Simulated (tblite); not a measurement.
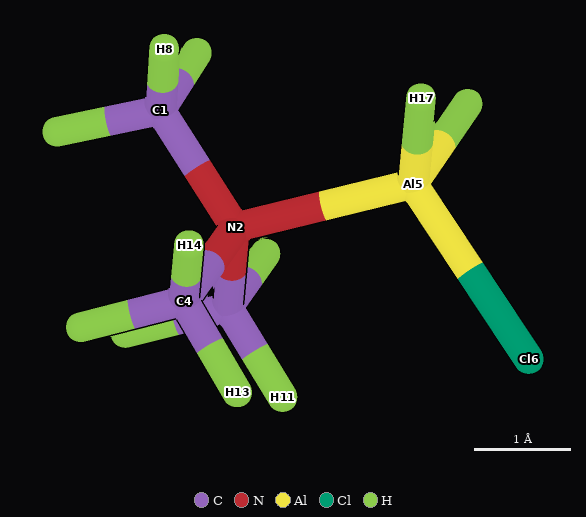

Fig. 1: The starting structure (stick view, seen at a tilt; atoms are numbered from 1 in the order of the input). Sticks mark near contacts. Bond lengths as drawn: Al–Cl 2.21 Å, Al–H 1.59 to 1.60 Å, Al–N 1.94 Å, C–H 1.10 to 1.12 Å and C–N 1.46 to 1.48 Å.

# C$_{3}$H$_{11}$AlClN: geometry relaxation

The run: geometry relaxation of C$_{3}$H$_{11}$AlClN. Method and program: GFN2-xTB geometry optimisation, gas phase (tblite 0.8.0).

It belongs to a series of runs on one base structure; here: H on Al replaced by Cl.

The input
```
{"job": {"kind": "relax", "xc": "GFN2-xTB", "basis": "xTB"}, "charge": 0, "multiplicity": 1}
C     -1.245900     0.878000    -0.293200
N     -0.146000    -0.024200     0.035300
C     -0.408900    -1.374700    -0.501200
C     -0.003000    -0.106500     1.504200
Al     1.507700     0.662300    -0.719400
Cl     3.194800    -0.677600    -0.242400
H     -2.213500     0.515600     0.131400
H     -1.066300     1.907000     0.115600
H     -1.378000     0.960400    -1.393900
H     -1.366300    -1.787700    -0.081200
H      0.400200    -2.082900    -0.261100
H     -0.527500    -1.338400    -1.610500
H      0.822000    -0.798300     1.807000
H      0.215400     0.885300     1.949900
H     -0.939500    -0.490800     1.981900
H      1.347500     0.762800    -2.300400
H      1.800200     2.121700    -0.131900
```

The first line tells a small driver script what to run in tblite; the rest is the geometry in Å.

Command:
```bash
OMP_NUM_THREADS=1 python <driver script> task.json out
```

The program's output
```
step      E/eV     max force
  0    -562.39044    2.856
  1    -562.61505    2.058
  2    -562.80980    0.637
  3    -562.83939    0.463
  4    -562.86794    0.247
  5    -562.87490    0.225
  6    -562.88343    0.199
  7    -562.88898    0.257
  8    -562.89417    0.237
  9    -562.89725    0.167
 10    -562.90004    0.158
 11    -562.90316    0.181
 12    -562.90716    0.247
 13    -562.91123    0.233
 14    -562.91428    0.142
 15    -562.91579    0.106
 16    -562.91669    0.098
 17    -562.91768    0.112
 18    -562.91860    0.087
 19    -562.91930    0.071
 20    -562.91974    0.046
 21    -562.92008    0.051
 22    -562.92043    0.076
 23    -562.92081    0.082
 24    -562.92118    0.054
 25    -562.92150    0.052
 26    -562.92176    0.041
 27    -562.92196    0.039
 28    -562.92213    0.028
 29    -562.92231    0.036
 30    -562.92252    0.041
 31    -562.92273    0.038
 32    -562.92293    0.035
 33    -562.92315    0.038
 34    -562.92344    0.054
 35    -562.92380    0.075
 36    -562.92410    0.061
 37    -562.92428    0.029
 38    -562.92440    0.027
 39    -562.92454    0.040
 40    -562.92471    0.053
 41    -562.92487    0.039
 42    -562.92497    0.021
 43    -562.92501    0.013
 44    -562.92503    0.011
 45    -562.92504    0.006
```

Trajectory as extended XYZ (Å, eV, eV/Å), 13 of the 46 frames kept, from step=0 to step=45
```
17
Properties=species:S:1:pos:R:3:forces:R:3 step=0 energy=-562.39044
C    -1.2459    0.8780   -0.2932   -0.6790   0.4540  -0.0260
N    -0.1460   -0.0242    0.0353   -0.6040  -0.6790   0.7800
C    -0.4089   -1.3747   -0.5012   -0.8300  -0.1760  -0.2030
C    -0.0030   -0.1065    1.5042   -0.1600  -0.3110   0.5740
Al    1.5077    0.6623   -0.7194    2.7720   0.1970  -0.6580
Cl    3.1948   -0.6776   -0.2424   -1.3430   0.7810  -0.1950
H    -2.2135    0.5156    0.1314    0.5470   0.1330  -0.1810
H    -1.0663    1.9070    0.1156    0.0830  -0.9050  -0.3810
H    -1.3780    0.9604   -1.3939    0.2960  -0.0490   0.6460
H    -1.3663   -1.7877   -0.0812    0.6530   0.3190  -0.2410
H     0.4002   -2.0829   -0.2611   -0.1380   0.4820  -0.0500
H    -0.5275   -1.3384   -1.6105    0.2360   0.1220   0.7300
H     0.8220   -0.7983    1.8070   -0.4800   0.5290  -0.4990
H     0.2154    0.8853    1.9499   -0.0370  -0.4230  -0.4680
H    -0.9395   -0.4908    1.9819    0.4870   0.2480  -0.3840
H     1.3475    0.7628   -2.3004   -0.3770  -0.2760   0.3680
H     1.8002    2.1217   -0.1319   -0.4280  -0.4450   0.1880
17
Properties=species:S:1:pos:R:3:forces:R:3 step=4 energy=-562.86794
C    -1.2525    0.8652   -0.2839   -0.0840   0.1240  -0.0210
N    -0.1607   -0.0398    0.0557    0.1350   0.0150  -0.0310
C    -0.4304   -1.3662   -0.4914   -0.0790  -0.0770  -0.0490
C    -0.0191   -0.1158    1.5071    0.0170  -0.0420   0.0810
Al    1.6711    0.6926   -0.7707   -0.1490   0.1730  -0.0940
Cl    3.1126   -0.6377   -0.2489    0.0980  -0.1910   0.1060
H    -2.2076    0.5186    0.1297    0.0580  -0.0280   0.0010
H    -1.0492    1.8661    0.1010    0.1130  -0.1060   0.0350
H    -1.3521    0.9537   -1.3659    0.1150  -0.1050   0.0140
H    -1.3599   -1.7860   -0.0857    0.0350   0.0520  -0.0120
H     0.3907   -2.0447   -0.2614    0.0550   0.0740   0.0870
H    -0.5132   -1.3187   -1.5794    0.0180   0.1460   0.0600
H     0.8068   -0.7792    1.7730   -0.0420  -0.0080  -0.1270
H     0.2147    0.8689    1.9147   -0.0220   0.0340  -0.1270
H    -0.9369   -0.4868    1.9794    0.0180   0.0230  -0.0320
H     1.3137    0.7346   -2.2747   -0.1690  -0.1210  -0.0830
H     1.7649    2.0873   -0.1086   -0.1150   0.0370   0.1930
17
Properties=species:S:1:pos:R:3:forces:R:3 step=8 energy=-562.89417
C    -1.2481    0.8645   -0.2836    0.1060  -0.0510  -0.0080
N    -0.1538   -0.0394    0.0543   -0.0370  -0.0040   0.0080
C    -0.4309   -1.3637   -0.4899    0.0830   0.0630   0.0100
C    -0.0192   -0.1168    1.5040    0.0310   0.0380  -0.0680
Al    1.6753    0.7123   -0.7865   -0.0560  -0.1890   0.1310
Cl    3.1049   -0.6550   -0.2348   -0.1430   0.1060  -0.0330
H    -2.2001    0.5136    0.1311    0.0370   0.0150  -0.0180
H    -1.0251    1.8536    0.1087    0.0140   0.0530   0.0010
H    -1.3290    0.9360   -1.3660    0.0050   0.0170  -0.0350
H    -1.3604   -1.7794   -0.0858    0.0110   0.0200  -0.0120
H     0.3979   -2.0277   -0.2471   -0.0020  -0.0230  -0.0140
H    -0.5084   -1.2907   -1.5733    0.0190  -0.0150  -0.0470
H     0.8046   -0.7839    1.7496    0.0350  -0.0210   0.0330
H     0.2125    0.8751    1.8896    0.0340   0.0170   0.0230
H    -0.9378   -0.4838    1.9755    0.0180   0.0170  -0.0200
H     1.2746    0.7079   -2.2873   -0.0800  -0.0250   0.0090
H     1.7360    2.0896   -0.0682   -0.0770  -0.0190   0.0390
17
Properties=species:S:1:pos:R:3:forces:R:3 step=11 energy=-562.90316
C    -1.2373    0.8653   -0.2866   -0.0160   0.0380  -0.0100
N    -0.1519   -0.0396    0.0543    0.1340   0.0360  -0.0430
C    -0.4234   -1.3595   -0.4919   -0.0240  -0.0270  -0.0220
C    -0.0131   -0.1137    1.4996    0.0130  -0.0130   0.0420
Al    1.6540    0.6962   -0.7732   -0.0980   0.1180  -0.0550
Cl    3.0898   -0.6527   -0.2321   -0.0230  -0.0070   0.0090
H    -2.1889    0.5142    0.1280   -0.0050   0.0270  -0.0150
H    -1.0146    1.8552    0.1109    0.0030  -0.0120  -0.0680
H    -1.3197    0.9318   -1.3706    0.0240   0.0540   0.0200
H    -1.3553   -1.7719   -0.0890    0.0000  -0.0110  -0.0220
H     0.4016   -2.0266   -0.2435   -0.0040  -0.0100  -0.0500
H    -0.5037   -1.2832   -1.5768    0.0550  -0.0410   0.0100
H     0.8075   -0.7874    1.7463    0.0100   0.0440   0.0290
H     0.2168    0.8799    1.8844    0.0570  -0.0210   0.0180
H    -0.9327   -0.4790    1.9693   -0.0060   0.0100   0.0210
H     1.2492    0.6949   -2.2907   -0.0370  -0.0270   0.1710
H     1.7147    2.0883   -0.0481   -0.0830  -0.1570  -0.0350
17
Properties=species:S:1:pos:R:3:forces:R:3 step=15 energy=-562.91579
C    -1.2213    0.8684   -0.2919   -0.0160   0.0170  -0.0080
N    -0.1367   -0.0374    0.0512   -0.0920  -0.0380   0.0360
C    -0.4144   -1.3557   -0.4965    0.0000  -0.0270  -0.0040
C    -0.0029   -0.1105    1.4976    0.0000  -0.0020   0.0140
Al    1.6196    0.6943   -0.7670    0.0560  -0.0160  -0.0040
Cl    3.0588   -0.6479   -0.2271    0.0540  -0.0390   0.0090
H    -2.1740    0.5207    0.1206   -0.0150   0.0190  -0.0080
H    -0.9971    1.8579    0.1005    0.0160   0.0410  -0.0160
H    -1.3001    0.9375   -1.3748    0.0150   0.0280  -0.0240
H    -1.3492   -1.7633   -0.0983   -0.0110  -0.0150  -0.0210
H     0.4064   -2.0267   -0.2489    0.0170  -0.0310  -0.0120
H    -0.4847   -1.2802   -1.5812    0.0240  -0.0200  -0.0190
H     0.8152   -0.7843    1.7475    0.0160   0.0000   0.0300
H     0.2355    0.8818    1.8800    0.0300  -0.0070   0.0200
H    -0.9262   -0.4694    1.9646    0.0110   0.0150   0.0240
H     1.2008    0.6702   -2.2625   -0.0570   0.0210  -0.0270
H     1.6634    2.0567   -0.0239   -0.0510   0.0550   0.0100
17
Properties=species:S:1:pos:R:3:forces:R:3 step=19 energy=-562.91930
C    -1.2198    0.8730   -0.2947    0.0230  -0.0150   0.0040
N    -0.1424   -0.0415    0.0543    0.0660   0.0180  -0.0190
C    -0.4128   -1.3603   -0.4987   -0.0050   0.0130   0.0060
C    -0.0002   -0.1107    1.5009   -0.0050  -0.0030  -0.0020
Al    1.6199    0.6911   -0.7654   -0.0130  -0.0160   0.0220
Cl    3.0613   -0.6536   -0.2245    0.0110   0.0220  -0.0190
H    -2.1749    0.5292    0.1157   -0.0180   0.0480  -0.0240
H    -0.9892    1.8647    0.0931    0.0050  -0.0320   0.0030
H    -1.2911    0.9451   -1.3792    0.0060  -0.0130   0.0190
H    -1.3506   -1.7669   -0.1067   -0.0030  -0.0430  -0.0290
H     0.4095   -2.0324   -0.2528   -0.0290   0.0120   0.0220
H    -0.4737   -1.2841   -1.5849    0.0010   0.0040   0.0150
H     0.8194   -0.7831    1.7536   -0.0240  -0.0160  -0.0130
H     0.2473    0.8803    1.8826   -0.0060  -0.0020  -0.0150
H    -0.9229   -0.4639    1.9717    0.0020   0.0030   0.0490
H     1.1756    0.6682   -2.2578   -0.0030   0.0170   0.0030
H     1.6376    2.0571   -0.0170   -0.0080   0.0060  -0.0200
17
Properties=species:S:1:pos:R:3:forces:R:3 step=22 energy=-562.92043
C    -1.2168    0.8728   -0.2953   -0.0040   0.0080  -0.0040
N    -0.1400   -0.0422    0.0546   -0.0610  -0.0310   0.0330
C    -0.4128   -1.3606   -0.4987   -0.0060  -0.0130  -0.0010
C    -0.0001   -0.1111    1.5019   -0.0020  -0.0050   0.0130
Al    1.6188    0.6883   -0.7625   -0.0250   0.0340  -0.0200
Cl    3.0645   -0.6527   -0.2264    0.0140   0.0190  -0.0160
H    -2.1771    0.5377    0.1110    0.0170   0.0080  -0.0080
H    -0.9858    1.8638    0.0914    0.0240  -0.0020   0.0150
H    -1.2876    0.9459   -1.3791    0.0170  -0.0170  -0.0090
H    -1.3513   -1.7732   -0.1132    0.0050   0.0060  -0.0110
H     0.4073   -2.0336   -0.2511    0.0010  -0.0040   0.0260
H    -0.4701   -1.2852   -1.5848    0.0040   0.0140  -0.0010
H     0.8179   -0.7851    1.7545   -0.0100  -0.0200  -0.0090
H     0.2506    0.8796    1.8819   -0.0010   0.0040  -0.0130
H    -0.9212   -0.4615    1.9797    0.0100   0.0120  -0.0030
H     1.1677    0.6703   -2.2560    0.0140   0.0050   0.0260
H     1.6288    2.0587   -0.0180    0.0050  -0.0160  -0.0180
17
Properties=species:S:1:pos:R:3:forces:R:3 step=26 energy=-562.92176
C    -1.2134    0.8741   -0.2966   -0.0050  -0.0010   0.0030
N    -0.1462   -0.0482    0.0597    0.0240   0.0090  -0.0160
C    -0.4141   -1.3644   -0.4985   -0.0040  -0.0090   0.0070
C    -0.0006   -0.1130    1.5057   -0.0070  -0.0060  -0.0030
Al    1.6130    0.6895   -0.7616   -0.0030  -0.0130   0.0100
Cl    3.0699   -0.6447   -0.2334   -0.0130   0.0350  -0.0180
H    -2.1785    0.5503    0.1038   -0.0180  -0.0170   0.0140
H    -0.9745    1.8624    0.0923    0.0170   0.0060  -0.0090
H    -1.2774    0.9431   -1.3812    0.0190   0.0070  -0.0020
H    -1.3538   -1.7812   -0.1239   -0.0320   0.0050   0.0100
H     0.4048   -2.0360   -0.2426    0.0030  -0.0100  -0.0010
H    -0.4633   -1.2830   -1.5847    0.0190  -0.0060   0.0030
H     0.8140   -0.7927    1.7537    0.0010  -0.0010   0.0100
H     0.2557    0.8795    1.8775    0.0170  -0.0120   0.0030
H    -0.9192   -0.4559    1.9913   -0.0290  -0.0010   0.0020
H     1.1591    0.6737   -2.2494    0.0010  -0.0030  -0.0230
H     1.6175    2.0585   -0.0220    0.0090   0.0150   0.0100
17
Properties=species:S:1:pos:R:3:forces:R:3 step=30 energy=-562.92252
C    -1.2122    0.8742   -0.2966    0.0170  -0.0100   0.0010
N    -0.1473   -0.0512    0.0611   -0.0110  -0.0130   0.0170
C    -0.4160   -1.3680   -0.4967    0.0000   0.0090   0.0010
C    -0.0026   -0.1156    1.5075    0.0020  -0.0010   0.0040
Al    1.6066    0.6906   -0.7606   -0.0040   0.0340  -0.0230
Cl    3.0718   -0.6329   -0.2412    0.0190  -0.0050   0.0020
H    -2.1803    0.5531    0.1027    0.0320   0.0100  -0.0110
H    -0.9655    1.8620    0.0906   -0.0140  -0.0140  -0.0050
H    -1.2685    0.9431   -1.3821   -0.0110   0.0030   0.0120
H    -1.3606   -1.7821   -0.1275    0.0190   0.0180  -0.0080
H     0.4026   -2.0397   -0.2380   -0.0270  -0.0070   0.0070
H    -0.4558   -1.2841   -1.5834   -0.0010  -0.0200   0.0060
H     0.8108   -0.7972    1.7558   -0.0190  -0.0090   0.0100
H     0.2619    0.8761    1.8763    0.0000  -0.0090   0.0100
H    -0.9236   -0.4525    1.9955    0.0100   0.0100  -0.0200
H     1.1565    0.6748   -2.2510   -0.0070  -0.0030  -0.0090
H     1.6152    2.0615   -0.0223   -0.0030   0.0060   0.0080
17
Properties=species:S:1:pos:R:3:forces:R:3 step=34 energy=-562.92344
C    -1.2052    0.8723   -0.2969    0.0000   0.0200  -0.0090
N    -0.1469   -0.0568    0.0653    0.0410   0.0210  -0.0280
C    -0.4180   -1.3712   -0.4943    0.0120  -0.0120  -0.0060
C    -0.0044   -0.1194    1.5111    0.0110   0.0010  -0.0020
Al    1.6000    0.6995   -0.7652    0.0340  -0.0180   0.0030
Cl    3.0779   -0.6162   -0.2523   -0.0150   0.0170  -0.0060
H    -2.1761    0.5597    0.0985   -0.0090  -0.0170   0.0100
H    -0.9558    1.8592    0.0875    0.0030   0.0260   0.0260
H    -1.2585    0.9435   -1.3815   -0.0080  -0.0160  -0.0260
H    -1.3674   -1.7796   -0.1349   -0.0200   0.0060   0.0060
H     0.3923   -2.0483   -0.2284    0.0070  -0.0250   0.0270
H    -0.4450   -1.2910   -1.5810   -0.0100   0.0030  -0.0170
H     0.8013   -0.8077    1.7623   -0.0010  -0.0310   0.0110
H     0.2714    0.8694    1.8781   -0.0050   0.0130   0.0130
H    -0.9289   -0.4450    1.9977   -0.0150   0.0000   0.0010
H     1.1480    0.6757   -2.2562   -0.0100   0.0130   0.0080
H     1.6084    2.0680   -0.0199   -0.0140  -0.0020  -0.0120
17
Properties=species:S:1:pos:R:3:forces:R:3 step=38 energy=-562.92440
C    -1.1977    0.8731   -0.2984    0.0000  -0.0070   0.0050
N    -0.1407   -0.0595    0.0656   -0.0110  -0.0030   0.0030
C    -0.4180   -1.3753   -0.4925   -0.0040   0.0080   0.0070
C    -0.0044   -0.1230    1.5137   -0.0060  -0.0020  -0.0120
Al    1.5989    0.7078   -0.7710   -0.0050  -0.0050   0.0050
Cl    3.0834   -0.5973   -0.2640    0.0210  -0.0160   0.0060
H    -2.1701    0.5617    0.0964    0.0120  -0.0140   0.0060
H    -0.9479    1.8599    0.0889    0.0020  -0.0090  -0.0080
H    -1.2518    0.9413   -1.3841    0.0070   0.0010   0.0110
H    -1.3759   -1.7725   -0.1403    0.0020   0.0170   0.0020
H     0.3812   -2.0617   -0.2137   -0.0050   0.0110   0.0020
H    -0.4369   -1.2991   -1.5805    0.0090   0.0020   0.0140
H     0.7895   -0.8238    1.7715   -0.0110   0.0070  -0.0090
H     0.2793    0.8635    1.8833    0.0030  -0.0160  -0.0080
H    -0.9362   -0.4369    1.9960    0.0020   0.0060  -0.0160
H     1.1393    0.6797   -2.2603   -0.0050   0.0210   0.0120
H     1.6010    2.0743   -0.0205   -0.0120   0.0000  -0.0220
17
Properties=species:S:1:pos:R:3:forces:R:3 step=41 energy=-562.92487
C    -1.1945    0.8726   -0.2983    0.0100  -0.0160   0.0010
N    -0.1377   -0.0603    0.0649   -0.0250  -0.0160   0.0260
C    -0.4185   -1.3762   -0.4901   -0.0020   0.0060  -0.0040
C    -0.0056   -0.1252    1.5124    0.0020   0.0030   0.0190
Al    1.5990    0.7092   -0.7719   -0.0010  -0.0020  -0.0060
Cl    3.0898   -0.5911   -0.2687    0.0060  -0.0080   0.0030
H    -2.1662    0.5592    0.0972    0.0160   0.0030  -0.0020
H    -0.9432    1.8592    0.0888   -0.0080  -0.0110  -0.0070
H    -1.2470    0.9398   -1.3839   -0.0060   0.0080   0.0030
H    -1.3809   -1.7662   -0.1422    0.0070   0.0100   0.0030
H     0.3756   -2.0661   -0.2054   -0.0080   0.0120   0.0020
H    -0.4310   -1.3019   -1.5778    0.0060  -0.0050  -0.0110
H     0.7818   -0.8309    1.7738    0.0080  -0.0100  -0.0110
H     0.2838    0.8579    1.8840    0.0110   0.0170  -0.0020
H    -0.9402   -0.4322    1.9930   -0.0120  -0.0020  -0.0150
H     1.1337    0.6869   -2.2592    0.0000   0.0060   0.0050
H     1.5942    2.0772   -0.0265   -0.0030   0.0050  -0.0040
17
Properties=species:S:1:pos:R:3:forces:R:3 step=45 energy=-562.92504
C    -1.1924    0.8715   -0.2983   -0.0020   0.0010   0.0000
N    -0.1371   -0.0616    0.0663    0.0040   0.0030  -0.0030
C    -0.4189   -1.3764   -0.4896    0.0000   0.0000   0.0000
C    -0.0059   -0.1260    1.5139    0.0000   0.0000  -0.0010
Al    1.5987    0.7098   -0.7726    0.0000   0.0000   0.0020
Cl    3.0924   -0.5885   -0.2707   -0.0030  -0.0020   0.0010
H    -2.1637    0.5587    0.0973   -0.0030  -0.0010   0.0010
H    -0.9417    1.8580    0.0882   -0.0010   0.0000   0.0010
H    -1.2454    0.9398   -1.3837   -0.0020  -0.0010   0.0000
H    -1.3829   -1.7630   -0.1431   -0.0020   0.0000  -0.0030
H     0.3726   -2.0674   -0.2016    0.0010   0.0000   0.0020
H    -0.4277   -1.3037   -1.5777    0.0030   0.0010   0.0000
H     0.7793   -0.8350    1.7742    0.0000  -0.0010  -0.0010
H     0.2869    0.8570    1.8843    0.0030  -0.0010  -0.0010
H    -0.9432   -0.4301    1.9910    0.0000   0.0020   0.0020
H     1.1311    0.6899   -2.2588    0.0010   0.0000  -0.0010
H     1.5910    2.0790   -0.0288    0.0010   0.0000  -0.0010
```

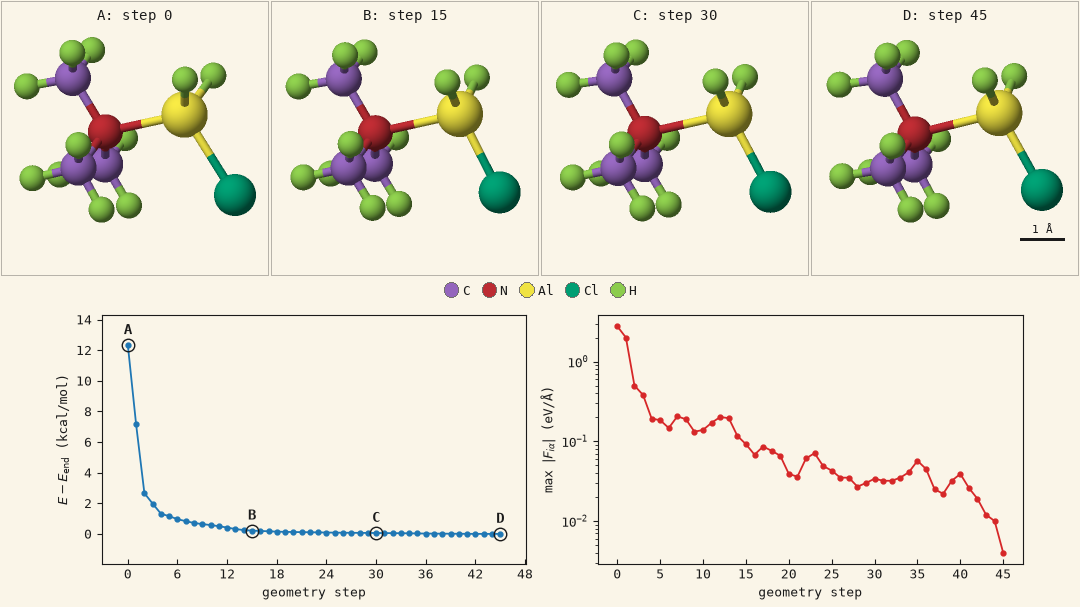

Fig. 2: Frames of the relaxation (ball-and-stick view, seen at a tilt) above the curves, on which the letters mark them (steps are counted from 0).

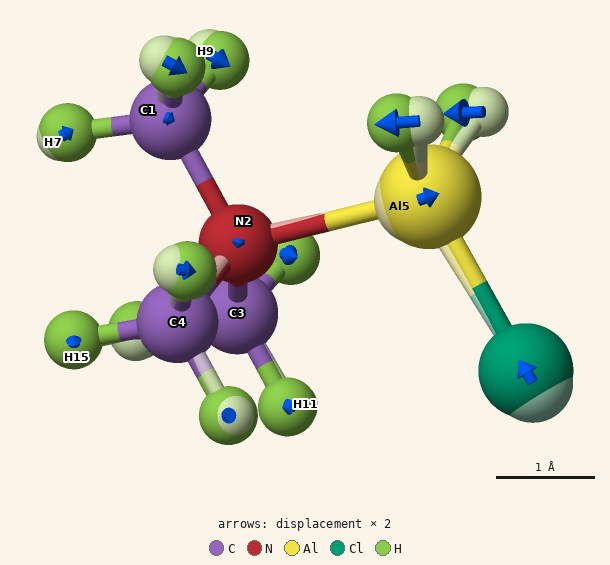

Fig. 3: Start (faint) and end (solid) with the displacements as blue arrows, magnified 2 times (ball-and-stick view, seen at a tilt). The two geometries are laid on each other by the best rigid fit. Over 45 geometry steps the energy falls by 12.3 kcal/mol. The largest force component goes from 2.8 to 0.004 eV/Å. The largest moves after the best rigid fit, 0.24 Å, are those of H16 and H17. By element the largest moves are H 0.24 Å, Cl 0.14 Å, Al 0.12 Å, C 0.05 Å, N 0.05 Å. Among the contacts that change: Al5–Cl6 2.207 → 2.042 Å, N2–Al5 1.943 → 2.076 Å, Al5–H17 1.600 → 1.558 Å, Al5–H16 1.592 → 1.558 Å. Among the angles that change: N2–Al5–H17 109.6° → 97.4°, N2–Al5–H16 108.8° → 97.5°, H16–Al5–H17 109.0° → 117.7°. (Atoms are counted from 1 in the order of the input.)

Key numbers

```tsv
quantity	value
outcome	converged
total energy	−562.9250 eV
hardware	1 CPU thread, shared host
peak memory	0.18 GiB
```

Run time: a run of the GFN2-xTB geometry optimisation behind this (17 atoms in its input) took 0.32 s of wall time on one thread of Arm Neoverse V1. The machine was shared with other jobs, which can slow a run.
